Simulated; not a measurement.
# 1T-HfS2 bilayer, AA: gap against applied field, fitted and tested on a withheld row

System: 1T-HfS2 bilayer, AA, 4 S and 2 Hf in the cell. Cell as run: a = 3.432, b = 3.432, c = 26.344 Å, angles 90.0, 90.0, 120.0°, 6 atoms. From the study “1T-HfS2 bilayer (AA) in a perpendicular field”.

Method: plane-wave DFT, RPBE-D3(BJ), built-in PAW; response to a field along the normal, atoms held. Semilocal functionals give gaps that are too small, and excitons are not included. Spin-orbit coupling is left out, which matters for the bands of elements this heavy. RPBE with D3(BJ) overbinds, and the relaxed cell is some per cent too small.

The smaller of the gaps on the path and on the k-mesh, counted as 0 under 0.03 eV.

The table, with one value held back:

| applied field (V/Å) | gap (eV) |
| --- | --- |
| -0.25 | 0.4543 |
| -0.03 | 0.5006 |
| 0 | 0.5014 |
| 0.03 | 0.5006 |
| 0.15 | ? |
| 0.25 | 0.4543 |

**Question.** What gap should the row at applied field = 0.15 V/Å hold? Fit a suitable law to the other rows.

**Law.** A field shifts band edges to first order where they sit on different layers and to second order through mixing, so the gap is fitted as a parabola in the field. In symbols, E_g = c0 + c1 F + c2 F², with gap in eV.

**Fit.** Least squares on 5 rows gives c0 = 0.501318, c1 = 0 and c2 = -0.752305.

| applied field (V/Å) | computed | fit | computed − fit |
| --- | --- | --- | --- |
| -0.25 | 0.4543 | 0.45430 | 0.00000 |
| -0.03 | 0.5006 | 0.50064 | -0.00004 |
| 0 | 0.5014 | 0.50132 | 0.00008 |
| 0.03 | 0.5006 | 0.50064 | -0.00004 |
| 0.25 | 0.4543 | 0.45430 | 0.00000 |

The linear term is 0 eV per V/Å and the quadratic one -0.752 eV per (V/Å)².

**Prediction.** At applied field = 0.15 V/Å the law predicts 0.48439 eV. The computed value is 0.4826 eV, 0.00179 below the prediction (0.4 % of it). The row lies between fitted rows, so this is an interpolation. The miss is 40 times the rms residual of the fit, 0.00004.

So the prediction fails: the law follows the fitted rows but not this one.

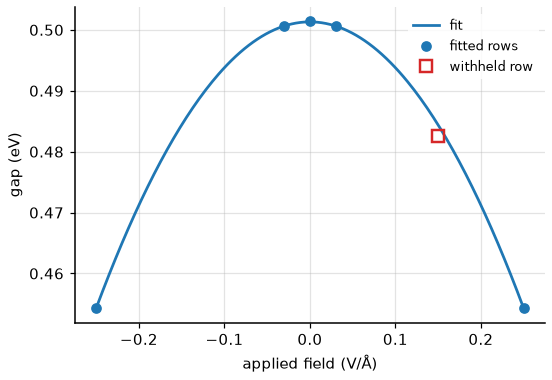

The rows, the fitted law and the withheld row.

Wall times in the study that this comes from, which may hold more runs than are used here (RPBE-D3(BJ), HfS2, 6 atoms, k-mesh 18×18×1, cutoff 420 eV), all on 4 threads of Arm Neoverse N1, shared host:

| run | runs | wall time |
| --- | --- | --- |
| SCF, bands and DOS | 2 | 59 to 65 s each |
| SCF and bands | 4 | 46 to 47 s each |

[Hosts, paths, dates, database ids (printed as entryN), source tags and the programs' standing remarks are cut or masked in the printed files.]

[Maps of the electrostatic potential energy from the program leave out the sawtooth potential of an applied field or a dipole correction, so their vacuum need not be flat; planar profiles and work functions include it.]
